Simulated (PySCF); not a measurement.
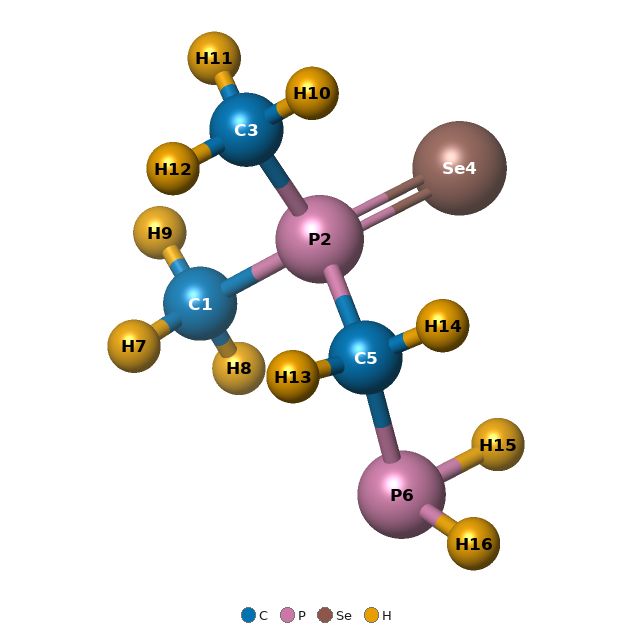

The computed structure is the end point of a GFN2-xTB optimisation. No frequency run is at hand to confirm it as a minimum. Properties computed with B3LYP/pcJ-1 (pcSseg-1 on Se) indirect spin-spin coupling, non-relativistic, gas phase (PySCF 2.14.0). Isotopes: 13C, 1H, 31P.

Give the spin–spin coupling constants of these pairs, with the number of bonds between them: P6/H16, P2/H9, P2/H14, P6/H14.

```
   pair  bonds apart  J (Hz)
P6, H16            1   191.9
 P2, H9            2    −7.2
P2, H14            2    −7.2
P6, H14            2     3.0
```

The geometry is semi-empirical. Around P, Se such bond lengths and angles can be off by a tenth of an ångström or more and by several degrees, and values that hang on the shape move with them.

Cost: the PySCF run behind this (16 atoms in its input) needed 6.2 min (wall time) on one thread (processor not recorded).
